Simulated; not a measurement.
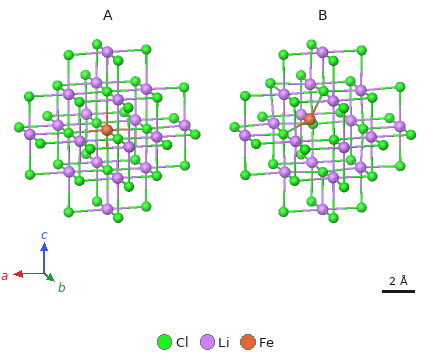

Two geometries of a defect cell of composition Cl32Li31Fe (cell charge −1), drawn at one scale. One is the start of a relaxation, the other its converged end. The picture is a ball-and-stick view of the atoms within 5.8 Å of the atom that moves most (axes of the cell of the calculation (origin shifted)), seen from a free direction.

The calculation used an electronic-structure code, DFT, PBEsol, PAW, plane waves. (plane-wave cutoff 420 eV; k-point mesh 1 × 1 × 1; mesh shifted by (0.25, 0.25, 0.25); no spin polarisation; atoms relaxed in a fixed cell; force threshold 0.03 eV/Å; at most 80 steps)

**Which one is relaxed?**

Structure B is the relaxed one. The atom that moves furthest is the Fe atom (1.09 Å along [1 −1 1]). Largest moves by element: Fe 1.09 Å, Cl 0.20 Å, Li 0.16 Å. The lattice vectors keep their values. Some distances before and after: Cl–Fe 2.538 → 3.483 Å, Cl–Fe 2.576 → 3.417 Å, Cl–Fe 2.518 → 2.182 Å, Cl–Fe 2.522 → 2.227 Å. Bonds break, among them: Cl–Fe (2.54 → 3.48 Å), Cl–Fe (2.58 → 3.42 Å), Cl–Fe (2.59 → 3.42 Å). Among the angles between lasting bonds that change: Cl–Fe–Cl 90.5° → 121.1°, Li–Cl–Fe 179.1° → 149.6°, Cl–Fe–Cl 92.0° → 121.1°. After 13 geometry steps the energy has fallen by 0.729 eV per cell of the calculation. The largest force component goes from 0.26 to 0.019 eV/Å. The run took 2 min on 7 threads of Arm Neoverse-V2, peak memory 1.8 GiB.

Limits of the set-up: an element that often carries a moment was run without spin polarisation; the cell is charged, on a uniform background, and energies carry no finite-size correction.
